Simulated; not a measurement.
BiW: single-point calculation

The run: single-point calculation of BiW (2 atoms in the cell). Method and program: DFT, LDA, all-electron LAPW, scalar-relativistic, no spin polarisation.

Its volume is 0.70 times that of the source entry. It belongs to a series of runs on one base structure; here: volume scaled by 0.7, LAPW. Figures and captions count atoms from 1; the log counts them from 0 in places.

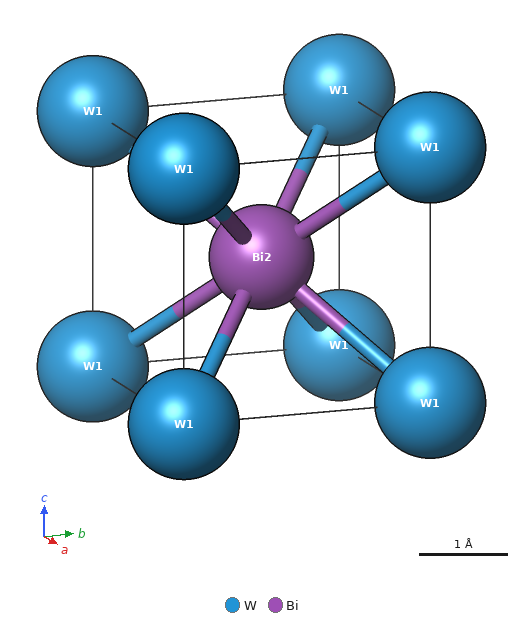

Figure 1. The structure (ball-and-stick view of the cell of the calculation, seen slightly off an axis; atoms are numbered from 1 in the order of the input). Near neighbours in the crystal (not all of them lie inside the picture): W has 8 Bi at 2.59 Å; Bi has 6 Bi at 3.00 Å and 8 W at 2.59 Å.

**Input file**
```yaml
crystal:
  lattice:
    - [2.9963789759, 0.0, 0.0]
    - [0.0, 2.9963789759, 0.0]
    - [0.0, 0.0, 2.9963789759]
  atoms:
    - { symbol: W, position: [0.0, 0.0, 0.0] }
    - { symbol: Bi, position: [0.5, 0.5, 0.5] }
kpoints:
  mp_grid: { grid: [11, 11, 11] }
scf:
  occupations: { method: fermi_dirac, width: 0.1 }
hamiltonian:
  xc: lda
  pseudopotentials: { kind: all_electron, lapw: { basis_error: 0.001 } }
output:
  forces: true
  stress: true
  eigenvalues: true
  populations: true
```

Run on 1 thread of Arm Neoverse V1, 112 GiB of memory available, shared host.

Launched with:
```bash
dft run input.yaml --threads 1 --pin off --max-ram 2048MiB --backend cpu --events-out ev --progress --plain --runs-dir out
```

**What the program printed**
```
W: projections on atomic orbitals take those of the free atom 1s2 2s2 2p6 3s2 3p6 3d10 4s2 4p6 4d10 4f14 5s2 5p6 5d4 6s2, of charge +0.00 (hamiltonian.pseudopotentials.projection_atoms)
Bi: projections on atomic orbitals take those of the free atom 1s2 2s2 2p6 3s2 3p6 3d10 4s2 4p6 4d10 4f14 5s2 5p6 5d10 6s2 6p3, of charge +0.00 (hamiltonian.pseudopotentials.projection_atoms)
LAPW: plane waves up to 9.243 Å⁻¹, error target 1.0e-3 eV per atom; small_component_spin mean_spin; W in spheres of 1.305 Å, 44 of its electrons in bands, Dirac shells []; Bi in spheres of 1.290 Å, 47 of its electrons in bands, Dirac shells [] (how accurate: hamiltonian.pseudopotentials.lapw.basis_error, Limitations)
Engine: dft, aarch64-unknown-linux-gnu
Pseudopotentials: kind: all_electron
Pseudopotential: W, LAPW, valence charge 44, lapw/all_electron/scalar/gaussian/W, Koelling and Harmon's equation, gaussian nucleus
Pseudopotential: Bi, LAPW, valence charge 47, lapw/all_electron/scalar/gaussian/Bi, Koelling and Harmon's equation, gaussian nucleus
Functional definition: SPW92
  exchange = slater_x
  correlation = pw_c
Crystal: 2 atoms, lattice volume = 26.902 Å³
Basis set: ecut = 325.47808853746676 eV, 365 PW (Γ), exchange–correlation at level 2
Bands: 55, of which v1, the nominal top of the filled ones, is band 46 counted from 1 (45 counted from 0)
Symmetry: 48 space group operations
Space group: Pm-3m (ITA 221), of the structure as read, at distance tolerance 3.0e-5 Å
k-points: 56 of 1331
Non-local potential: W, projectors of the file, none
Non-local potential: Bi, projectors of the file, none
Initial density: superposition of atomic densities (chi_scale 0.1, normalization cell, long waves kept (reshape's long-wave potential 0.00 eV rms))
Initial wavefunctions: plane waves of lowest kinetic energy (no species holds an atomic orbital)
Functional: x = slater, c = lda
iter 1 solved again at ethr=8.15e-4 eV; its pass at ethr=1.00e-1 eV (dr2=7.42e-1 eV) is discarded
SCF iter   1: F=—  HF=-1024337.565493 eV  |F-HF|=—  |Δ(HF+E_count)|=         —  Δρ=4.11e-2  dr2=7.42e-1  ethr=8.15e-4  ⟨swp⟩=2.4  Hψ=18050  notcnv=0
preconditioner: auto → Kerker (q_TF=auto, 3.343 Å⁻¹)  [metal: Δε(μ)=0.028 eV  Ē_g=32.055 eV  σ=0.100 eV  W_gap=0.07  n_scr=18 (ndim 8)  ℏωp=45.8 eV  f_vac=0.000  D(μ)=1.60/eV (n_scr^D=18)]
SCF iter   2: F=—  HF=-1024337.192470 eV  |F-HF|=—  |Δ(HF+E_count)|=   3.73e-1  Δρ=2.15e-2  dr2=1.95e-1  ethr=8.15e-4  ⟨swp⟩=2.0  Hψ=9319  notcnv=0
SCF iter   3: F=—  HF=-1024337.140846 eV  |F-HF|=—  |Δ(HF+E_count)|=   5.16e-2  Δρ=1.38e-2  dr2=8.56e-2  ethr=2.14e-4  ⟨swp⟩=2.0  Hψ=8465  notcnv=0
SCF iter   4: F=—  HF=-1024337.119333 eV  |F-HF|=—  |Δ(HF+E_count)|=   2.15e-2  Δρ=4.93e-3  dr2=1.19e-2  ethr=9.40e-5  ⟨swp⟩=2.0  Hψ=8770  notcnv=0
iter 5 solved again at ethr=3.70e-7 eV; its pass at ethr=1.31e-5 eV (dr2=3.36e-4 eV) is discarded
SCF iter   5: F=—  HF=-1024337.115498 eV  |F-HF|=—  |Δ(HF+E_count)|=   3.84e-3  Δρ=1.38e-3  dr2=3.36e-4  ethr=3.70e-7  ⟨swp⟩=2.0  Hψ=15115  notcnv=0
SCF iter   6: F=—  HF=-1024337.115117 eV  |F-HF|=—  |Δ(HF+E_count)|=   3.80e-4  Δρ=1.02e-3  dr2=2.80e-4  ethr=3.69e-7  ⟨swp⟩=2.0  Hψ=8845  notcnv=0
SCF iter   7: F=—  HF=-1024337.114948 eV  |F-HF|=—  |Δ(HF+E_count)|=   1.69e-4  Δρ=6.55e-4  dr2=1.06e-4  ethr=3.08e-7  ⟨swp⟩=2.0  Hψ=8845  notcnv=0
SCF iter   8: F=—  HF=-1024337.114944 eV  |F-HF|=—  |Δ(HF+E_count)|=   3.93e-6  Δρ=2.10e-4  dr2=1.21e-5  ethr=1.16e-7  ⟨swp⟩=2.0  Hψ=8845  notcnv=0
SCF iter   9: F=—  HF=-1024337.114940 eV  |F-HF|=—  |Δ(HF+E_count)|=   4.72e-6  Δρ=3.95e-5  dr2=2.06e-7  ethr=1.33e-8  ⟨swp⟩=2.0  Hψ=8845  notcnv=0
SCF iter  10: F=-1024337.114940 eV  HF=-1024337.114940 eV  |F-HF|=6.29e-9  |Δ(HF+E_count)|=   1.18e-8  Δρ=1.54e-5  dr2=3.02e-8  ethr=2.26e-10  ⟨swp⟩=2.0  Hψ=8845  notcnv=0
SCF 1 converged in 10 iterations: F = -1024337.114940 eV  dr2 = 3.02e-8
```

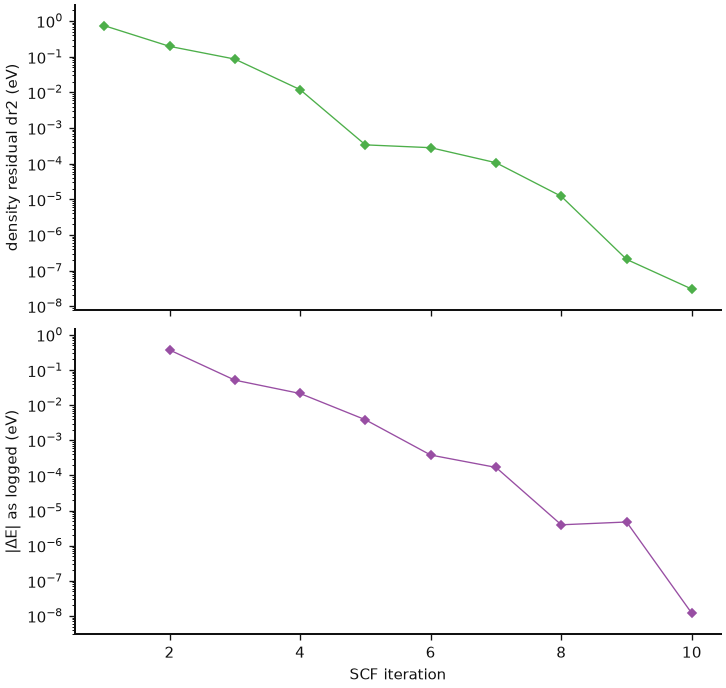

Figure 2. Convergence of the self-consistent field: density residual dr2 and size of the energy change against the SCF iteration. The residual falls at every step.

```
SCF converged after 10 iterations
Free energy (F): -1024337.114940 eV
Harris-Foulkes:  -1024337.114940 eV  (|F-HF|=6.29e-9)
Internal energy: -1024337.065822 eV  (E = F + TS)
E sigma→0 (E₀):  -1024337.090381 eV
Entropy (-TS):   -0.049118 eV (-24.559 meV/atom)
Fermi energy:    37.658213 eV
--- Per-component energies (eV) ---
  E_band       = -9661.524202
  E_kinetic    = 1169007.931983
  E_xc         = -19086.590585
  E_electrostatic = -2174258.407220  (all electrons and nuclei)
  E_smearing   = -0.049118  (= −TS)
  E_closure    = 0.000000  (closes the sum)
  E_atoms      = -1024325.736507  (free atoms, spherical and without spin; not in F)
  Σ components = -1024337.114940   (vs F -1024337.114940, Δ=0.00e0)
  Basis errors (estimates in eV, not in F): energy 2.6e-4 per atom: plane waves 2.3e-4 (1.2e-4 summed), levels above the bands 1.5e-75, relativity 2.1e-8, radial functions 2.9e-5, core shells 1.3e-7; eigenvalues (radial functions only) 9.0e-6; not estimated: angular momenta, meshes, grids; target (lapw.basis_error) 1.0e-3; muffin-tin radii W 1.305 Å, Bi 1.290 Å
--- Forces (eV/Å), atoms counted from 1 ---
  atom   1  W     -0.00000000    -0.00000000     0.00000000
  atom   2  Bi    -0.00000000     0.00000000     0.00000000
  max |Σ_I F_I| component: 8.94e-30 eV/Å
--- Stress (GPa, compression-positive) ---
      139.931410      -0.000000       0.000000
       -0.000000     139.931410       0.000000
        0.000000       0.000000     139.931410
  P = ⅓ Tr σ = 139.9314 GPa (1399.314 kbar)
--- Band table (eV; the first three rows and the last of 56) ---
  k-point 0: bands = ["-387.6574", "-387.6574", "-387.6574", "-387.6546", "-387.6546", "-378.7786", "-378.7786", "-378.7786", "-194.3776", "-194.3776", "-194.3726", "-194.3726", "-194.3726", "-116.3189", "-111.3756", "-111.3736", "-111.3736", "-111.3736", "-111.3724", "-111.3724", "-111.3724", "-54.5177", "-54.5177", "-54.5177", "-35.9449", "-0.3408", "-0.3408", "-0.3408", "9.9822", "9.9822", "9.9822", "9.9847", "9.9925", "9.9925", "9.9925", "13.1382", "13.1382", "13.8481", "13.8481", "13.8481", "19.5181", "33.1703", "33.1703", "39.0197", "39.0197", "39.0197", "39.0887", "39.0887", "39.0887", "45.8210", "49.5677", "49.5677", "49.5677", "51.4707", "51.4707"]
  k-point 1: bands = ["-387.6574", "-387.6574", "-387.6574", "-387.6546", "-387.6546", "-378.7786", "-378.7786", "-378.7786", "-194.3776", "-194.3776", "-194.3726", "-194.3726", "-194.3726", "-116.3189", "-111.3756", "-111.3736", "-111.3736", "-111.3736", "-111.3724", "-111.3724", "-111.3724", "-54.5187", "-54.5176", "-54.5176", "-35.9429", "-0.3867", "-0.3395", "-0.3395", "9.9807", "9.9825", "9.9825", "9.9830", "9.9907", "9.9924", "9.9924", "13.1471", "13.1936", "13.8433", "13.8433", "13.8543", "19.7181", "33.0647", "33.1555", "37.5028", "37.5028", "38.4178", "38.9714", "40.7535", "40.7535", "46.6994", "48.6576", "49.9311", "49.9311", "51.5376", "52.5443"]
  k-point 2: bands = ["-387.6574", "-387.6574", "-387.6574", "-387.6546", "-387.6546", "-378.7786", "-378.7786", "-378.7786", "-194.3776", "-194.3776", "-194.3726", "-194.3726", "-194.3726", "-116.3188", "-111.3756", "-111.3736", "-111.3736", "-111.3736", "-111.3724", "-111.3724", "-111.3724", "-54.5214", "-54.5174", "-54.5174", "-35.9377", "-0.5083", "-0.3360", "-0.3360", "9.9768", "9.9787", "9.9829", "9.9829", "9.9859", "9.9927", "9.9927", "13.1709", "13.3428", "13.8304", "13.8304", "13.8710", "20.3046", "32.3687", "33.1153", "36.1650", "36.1650", "37.7122", "38.8437", "42.5536", "42.5536", "47.4179", "47.9414", "50.9524", "50.9524", "52.1067", "54.2103"]
  k-point 55: bands = ["-387.6574", "-387.6574", "-387.6574", "-387.6546", "-387.6546", "-378.7786", "-378.7786", "-378.7786", "-194.3776", "-194.3776", "-194.3726", "-194.3726", "-194.3726", "-116.3181", "-111.3756", "-111.3736", "-111.3736", "-111.3736", "-111.3724", "-111.3724", "-111.3724", "-54.5281", "-54.5281", "-54.5281", "-35.8795", "-0.7538", "-0.7538", "-0.7505", "9.9688", "9.9828", "9.9828", "9.9831", "9.9944", "9.9944", "9.9945", "13.6220", "13.6487", "13.6487", "14.2475", "14.2475", "27.4682", "29.0388", "29.0388", "30.6290", "40.3050", "40.3050", "40.7804", "42.8301", "42.8301", "44.7694", "46.8742", "46.8742", "47.3190", "58.7974", "58.9824"]
--- Löwdin populations: 2 sites ---
  site symbol       q [e]
     0      W     74.3675
     1     Bi     82.4830
  spilling = 0.000952 (of n_electrons = 157.000000)
```

**File populations.tsv**
```
# site	symbol	l	j	q
# orbitals = lowdin
# n_electrons = 157.000000
# spilling = 0.000952
# projection_atom_W: 1s2 2s2 2p6 3s2 3p6 3d10 4s2 4p6 4d10 4f14 5s2 5p6 5d4 6s2
# projection_atom_Bi: 1s2 2s2 2p6 3s2 3p6 3d10 4s2 4p6 4d10 4f14 5s2 5p6 5d10 6s2 6p3
0	W	0_1S	-	1.999999
0	W	0_2S	-	1.999966
0	W	0_3S	-	1.999586
0	W	0_4S	-	1.995705
0	W	0_5S	-	1.938901
0	W	0_6S	-	0.535955
0	W	1_2P	-	6.000000
0	W	1_3P	-	5.999994
0	W	1_4P	-	5.999848
0	W	1_5P	-	5.979541
0	W	2_3D	-	9.999997
0	W	2_4D	-	9.999925
0	W	2_5D	-	5.919411
0	W	3_4F	-	13.998681
1	Bi	0_1S	-	1.999999
1	Bi	0_2S	-	1.999980
1	Bi	0_3S	-	1.999770
1	Bi	0_4S	-	1.997805
1	Bi	0_5S	-	1.975785
1	Bi	0_6S	-	1.404651
1	Bi	1_2P	-	6.000000
1	Bi	1_3P	-	5.999993
1	Bi	1_4P	-	5.999693
1	Bi	1_5P	-	5.980643
1	Bi	1_6P	-	3.158637
1	Bi	2_3D	-	9.999999
1	Bi	2_4D	-	9.999978
1	Bi	2_5D	-	9.966116
1	Bi	3_4F	-	13.999981
```

**Summary**

```json
{"quantity": "outcome", "value": "converged"}
{"quantity": "space group (tolerance 0.01 Å)", "value": "Pm-3m (221)"}
{"quantity": "electrons in bands (core shells apart)", "value": "91"}
{"quantity": "free energy", "value": "−1024337.1149 eV"}
{"quantity": "Fermi energy", "value": "37.658 eV"}
{"quantity": "pressure", "value": "139.93 GPa"}
{"quantity": "largest force (length of the vector)", "value": "under 0.001 eV/Å"}
{"quantity": "wall time", "value": "40 s"}
{"quantity": "peak memory", "value": "0.47 GiB"}
```

**Notes**

Spin–orbit coupling is left out, which matters for Bi and W. The cell is under a pressure of 140 GPa at this level, so it is not at its equilibrium volume.
